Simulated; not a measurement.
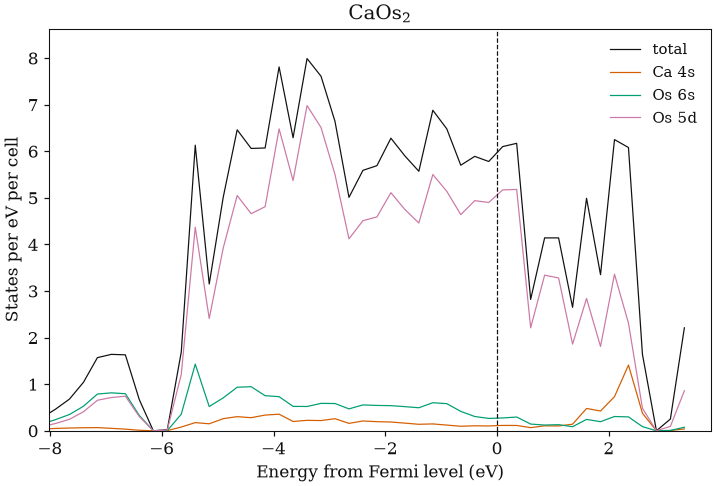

Source: calculation with the program.

Density of states. Energies are counted from the Fermi level. The partial curves are projected on Löwdin-orthogonalised atomic shells.

Input of the run:

```
crystal:
  lattice:
    - [0.074179, 3.782406, 3.791164]
    - [3.689796, 0.072899, 3.792444]
    - [3.760195, 3.854085, 0.0025]
  atoms:
    - { symbol: Ca, position: [0.005193, 0.997377, 0.942696] }
    - { symbol: Ca, position: [0.26469, 0.283136, 0.276129] }
    - { symbol: Os, position: [0.607115, 0.608777, 0.695586] }
    - { symbol: Os, position: [0.159489, 0.623079, 0.607642] }
    - { symbol: Os, position: [0.561428, 0.667717, 0.16036] }
    - { symbol: Os, position: [0.609505, 0.131098, 0.600075] }
kpoints:
  mp_grid: { grid: [4, 4, 4], shift: [0.0, 0.5, 0.0] }
magnetization:
  spin_polarized: false
scf:
  occupations: { method: fermi_dirac }
  lower_state_search: "off"
  max_iter: 200
hamiltonian:
  pseudopotentials: { kind: paw }
  xc: pbe
basis:
  ecutwfc: 420
  fft_grid_basis: typed
output:
  forces: true
  stress: true
  eigenvalues: true
  populations: true
  elf: true
  write_potential: true
  volumetric_format: npy
  dos:
    e_range: [-12, 8]
    de: 0.05
    projected: { site_lists: { Ca: [Ca], Os: [Os] } }
checkpoint:
  read: saved_state
```

**What is the density of states at the Fermi level?**

It is a metal. The density of states at the Fermi level is about 5.9 per eV and cell (mean within 0.25 eV), or 0.99 per atom.

**Where is the centre of the Os 5d band?**

Over the range shown, the centre of the Os 5d weight lies 2.0 eV below the Fermi level, and about 70 % of the shell is filled.

The structure was built from a prototype or by substitution, so it need not be a known phase. The atoms aren't at rest in this cell (largest force 4.0 eV/Å), so the relaxed material can differ. The cell is at 15 GPa in this functional. Spin-orbit coupling is left out, which matters for Os.

The run behind this (6 atoms in its input) took 4.3 s of wall time on 2 threads (processor not recorded). The program was a development build.
